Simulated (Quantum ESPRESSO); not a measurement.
# Band gap under strain: arsenene monolayer

Runs of arsenene monolayer, by RPBE in Quantum ESPRESSO; each point is a run of its own.

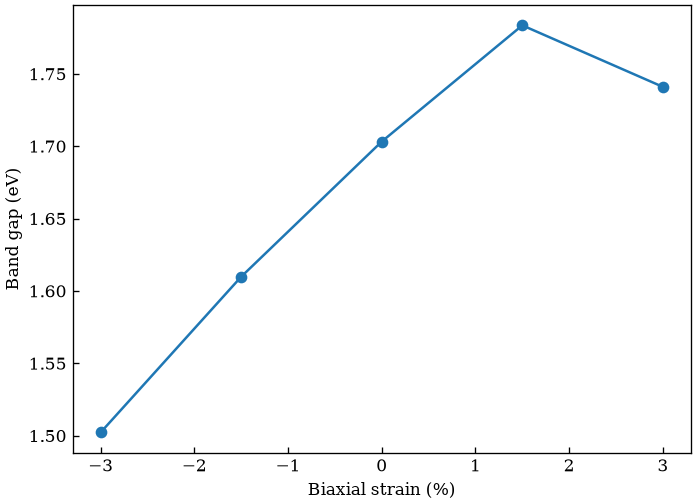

The gap is 1.70 eV in the starting cell, from which the strain counts, 1.50 eV at −3 % and 1.74 eV at +3 %. Among these cells the one at +1.5 % has the lowest energy, so the starting cell isn't quite the equilibrium of this functional. It is widest at 1.5 %. The gaps are taken between the mesh's k-points, so a finer mesh can make them a little smaller.

Unless a measurement is named, the values are calculated.

Run time: 2.1 min on 2 MPI ranks of Arm Neoverse V2, shared host (Quantum ESPRESSO, whole script of 5 runs, RPBE, As, k-mesh 12×12×1, cutoff 40 Ry).

[This study's Quantum ESPRESSO runs used version 7.5.]
